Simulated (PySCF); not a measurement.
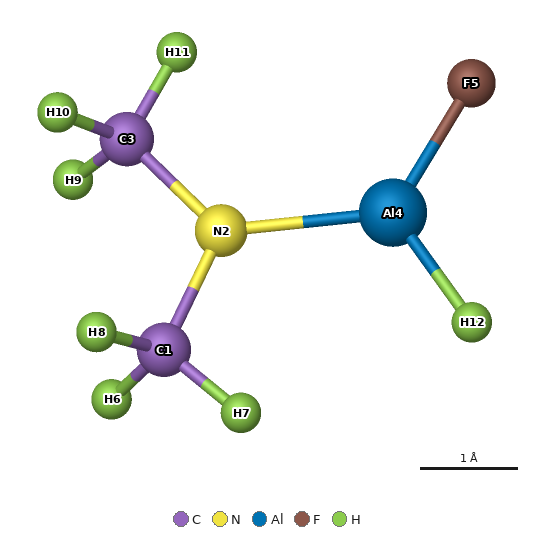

Fig. 1: The structure as given in the input (ball-and-stick view, seen at a tilt; atoms are numbered from 1 in the order of the input). Sticks mark near contacts.

## What a change does: NMR shielding calculation on C$_{2}$H$_{7}$AlFN

System: C$_{2}$H$_{7}$AlFN, SMILES C[N](C)[AlH][F].
Method of the first run: GIAO PBE0/pcSseg-1 NMR shielding, non-relativistic, gas phase (PySCF 2.14.0).

The geometry comes from this level: GFN2-xTB. Text and figures count atoms from 1; the logs count them from 0 in places.

## Input, the first run
```
{"job": {"kind": "nmr", "xc": "PBE0", "basis": "pcSseg-1"}, "charge": 0, "multiplicity": 1}
C     -0.854380    -1.087834    -0.007272
N      0.055634     0.040913    -0.002728
C     -0.624548     1.323006     0.039401
Al     1.818061    -0.278818    -0.046637
F      2.968164     0.899742    -0.050107
H     -1.515863    -1.061400    -0.880262
H     -0.265657    -2.006568    -0.040882
H     -1.476279    -1.101757     0.894566
H     -1.275987     1.452832    -0.832876
H     -1.240087     1.413253     0.941949
H      0.120218     2.120468     0.042974
H      2.291921    -1.714523    -0.084155
```

The first line tells a small driver script what to run in PySCF; the rest is the geometry in Å.

Launched with:
```bash
OMP_NUM_THREADS=1 python <driver script> task.json out
```

Hardware: 1 CPU thread, shared host.

## Output (the first run)
```
coarse grid: 10288 points
cycle   1  E = -477.0129641723  dE =  2.121e-01  |g| = 6.753e-01  |ddm| = 2.939e+00
cycle   2  E = -476.8986921935  dE =  1.143e-01  |g| = 1.084e+00  |ddm| = 1.109e+00
cycle   3  E = -477.0971380222  dE = -1.984e-01  |g| = 4.653e-02  |ddm| = 6.955e-01
cycle   4  E = -477.0974675083  dE = -3.295e-04  |g| = 2.638e-02  |ddm| = 4.323e-02
cycle   5  E = -477.0976056638  dE = -1.382e-04  |g| = 7.214e-03  |ddm| = 1.765e-02
cycle   6  E = -477.0976136233  dE = -7.960e-06  |g| = 2.839e-03  |ddm| = 6.038e-03
final grid: 94512 points
cycle   7  E = -477.1310045796  dE = -2.452e-05  |g| = 5.035e-03  |ddm| = 1.524e-02
cycle   8  E = -477.1310032622  dE =  1.317e-06  |g| = 5.660e-03  |ddm| = 6.289e-03
cycle   9  E = -477.1310099541  dE = -6.692e-06  |g| = 5.524e-04  |ddm| = 3.474e-03
cycle  10  E = -477.1310099958  dE = -4.170e-08  |g| = 1.844e-04  |ddm| = 4.219e-04
cycle  11  E = -477.1310100021  dE = -6.267e-09  |g| = 4.580e-05  |ddm| = 1.482e-04
cycle  12  E = -477.1310100024  dE = -3.490e-10  |g| = 1.955e-05  |ddm| = 4.297e-05
converged SCF energy = -477.1310100024

GIAO shielding tensors (ppm)
atom      isotropic    diamagn.    paramagn.     s11        s22        s33       span
  0 C      147.228     244.126     -96.898    119.662    139.310    182.711     63.050
  1 N      205.482     324.525    -119.043    131.898    223.217    261.332    129.434
  2 C      144.491     243.366     -98.875    117.443    133.622    182.409     64.966
  3 Al     425.129     796.304    -371.175    382.319    409.816    483.252    100.933
  4 F      343.186     470.108    -126.922    260.651    344.721    424.187    163.536
  5 H       29.198      29.253      -0.055     24.693     27.055     35.846     11.153
  6 H       28.412      30.119      -1.707     23.784     27.679     33.772      9.987
  7 H       29.199      29.257      -0.059     24.693     27.053     35.850     11.158
  8 H       29.076      28.939       0.136     24.771     26.773     35.684     10.913
  9 H       29.084      28.953       0.131     24.786     26.778     35.688     10.902
 10 H       28.209      29.276      -1.067     23.273     27.444     33.910     10.637
 11 H       27.736      30.044      -2.308     23.827     26.049     33.330      9.503
```

The input of the second run differs as follows (lines with − go, lines with + come):
```diff
-"basis": "pcSseg-1"
+"basis": "cc-pVTZ"
+"pop": true
+"scf": {"guess": "huckel"}
```

Predict how the results change.

The total energy of the second run is 80.1 kcal/mol lower, which measures the change of settings and not a stability. The LUMO goes from −0.22 to −0.27 eV. The dipole moment goes from 2.15 to 1.97 D. Of all shieldings, the largest change is that of N2, by −5.1 ppm. The number of SCF iterations is the same. The basis functions go from 127 to 252.

## Output (the second run)
```
final grid: 94512 points
cycle   1  E = -475.3565230330  dE =  4.180e-02  |g| = 3.143e+00  |ddm| = 9.032e+00
cycle   2  E = -474.6061036764  dE =  7.504e-01  |g| = 3.538e+00  |ddm| = 9.087e+00
cycle   3  E = -477.2101188175  dE = -2.604e+00  |g| = 4.822e-01  |ddm| = 5.330e+00
cycle   4  E = -477.2090006847  dE =  1.118e-03  |g| = 4.810e-01  |ddm| = 1.228e+00
cycle   5  E = -477.2578324722  dE = -4.883e-02  |g| = 5.651e-02  |ddm| = 6.246e-01
cycle   6  E = -477.2585674180  dE = -7.349e-04  |g| = 1.239e-02  |ddm| = 9.888e-02
cycle   7  E = -477.2586008776  dE = -3.346e-05  |g| = 3.395e-03  |ddm| = 2.208e-02
cycle   8  E = -477.2586032731  dE = -2.395e-06  |g| = 8.321e-04  |ddm| = 6.251e-03
cycle   9  E = -477.2586034350  dE = -1.619e-07  |g| = 1.960e-04  |ddm| = 1.386e-03
cycle  10  E = -477.2586034406  dE = -5.608e-09  |g| = 8.249e-05  |ddm| = 2.893e-04
cycle  11  E = -477.2586034417  dE = -1.102e-09  |g| = 3.399e-05  |ddm| = 1.619e-04
cycle  12  E = -477.2586034420  dE = -2.893e-10  |g| = 4.064e-06  |ddm| = 5.949e-05
converged SCF energy = -477.2586034420

GIAO shielding tensors (ppm)
atom      isotropic    diamagn.    paramagn.     s11        s22        s33       span
  0 C      150.417     241.778     -91.361    124.091    142.156    185.004     60.913
  1 N      200.426     298.536     -98.110    123.363    225.168    252.748    129.385
  2 C      147.669     241.791     -94.122    121.756    136.372    184.881     63.125
  3 Al     421.986     804.103    -382.117    375.081    405.643    485.235    110.154
  4 F      344.008     464.554    -120.546    267.228    341.158    423.639    156.411
  5 H       29.223      29.276      -0.052     24.878     27.276     35.516     10.638
  6 H       28.336      30.138      -1.802     24.032     27.632     33.344      9.311
  7 H       29.225      29.281      -0.057     24.879     27.273     35.522     10.643
  8 H       29.110      29.143      -0.033     24.922     27.036     35.373     10.451
  9 H       29.118      29.153      -0.036     24.936     27.041     35.376     10.441
 10 H       28.244      29.547      -1.303     23.689     27.503     33.541      9.852
 11 H       27.680      30.341      -2.662     23.535     26.355     33.148      9.613
```

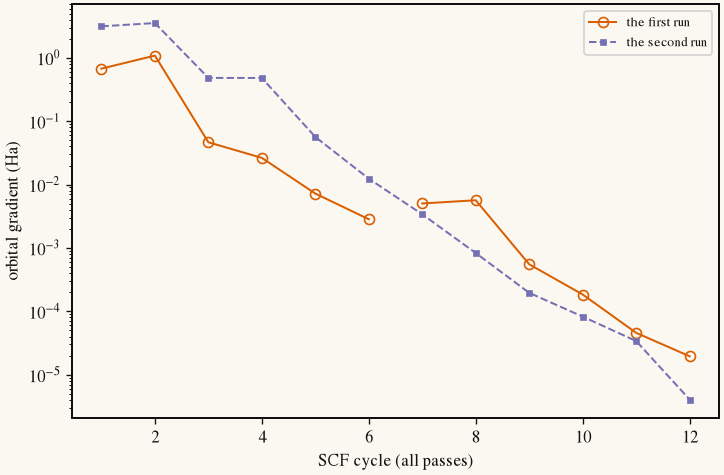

Fig. 2: Convergence of the two runs: orbital gradient against the SCF cycle. A break in a curve parts two SCF passes (coarse and final grid). The first run takes 12 cycles in all, and the second run takes 12.

## The two runs side by side

```tsv
quantity	the first run	the second run
outcome	converged	converged
total energy (hartree)	−477.131010	−477.258603
HOMO (eV)	−6.54	−6.54
LUMO (eV)	−0.22	−0.27
dipole moment (D)	2.15	1.97
shielding of C1 (ppm)	147.2	150.4
shielding of N2 (ppm)	205.5	200.4
shielding of C3 (ppm)	144.5	147.7
shielding of Al4 (ppm)	425.1	422.0
shielding of F5 (ppm)	343.2	344.0
shielding of H7 (ppm)	28.4	28.3
shielding of H12 (ppm)	27.7	27.7
SCF iterations	12	12
basis functions	127	252
wall time (shared host)	12 s	30 s
```

Hardware used for the timed runs behind this: one thread of Intel Xeon Platinum 8488C. The machines were shared with other jobs.
